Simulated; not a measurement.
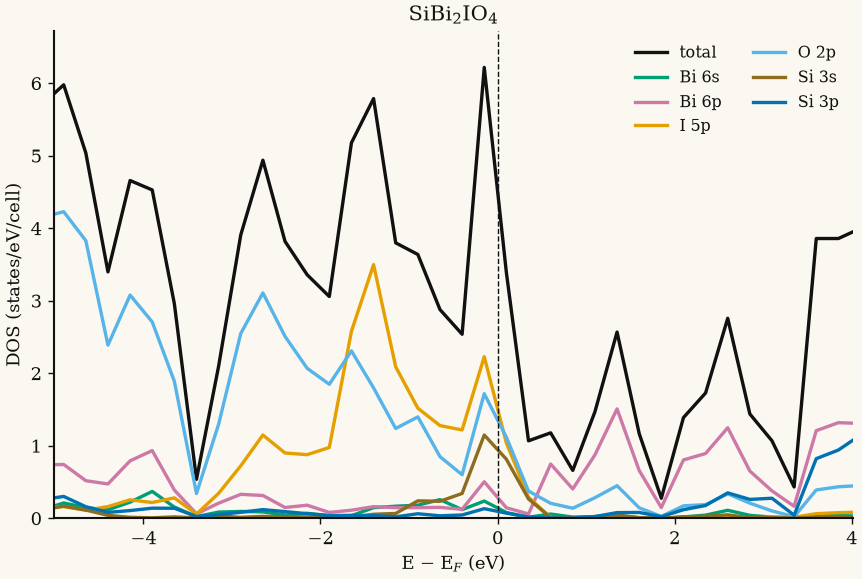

Density of states. Energies are counted from the Fermi level. The partial curves are projected on Löwdin-orthogonalised atomic shells.

Calculation on SiBi$_{2}$IO$_{4}$ (slab), 8 atoms in the cell.

Method: DFT with r2SCAN, PAW plane waves, no spin polarisation, 5×5×1 k mesh, 500 eV cutoff, Fermi-Dirac smearing of 0.1 eV.

**Metal or insulator, and how many states lie at the Fermi level?**

It is a metal. The density of states at the Fermi level isn't well fixed here: it changes fast, and within 0.3 eV it runs from 1.5 to 6.2 per eV and cell.

The electron count is odd and the run has no spin polarisation, so a magnetic state may lie lower. The atoms aren't at rest in this cell (largest force 11.0 eV/Å), so the relaxed material can differ. Spin-orbit coupling is left out, which matters for Bi.

The run behind this (8 atoms in its input) took 20 s of wall time on 2 threads (processor not recorded). The program was a development build.
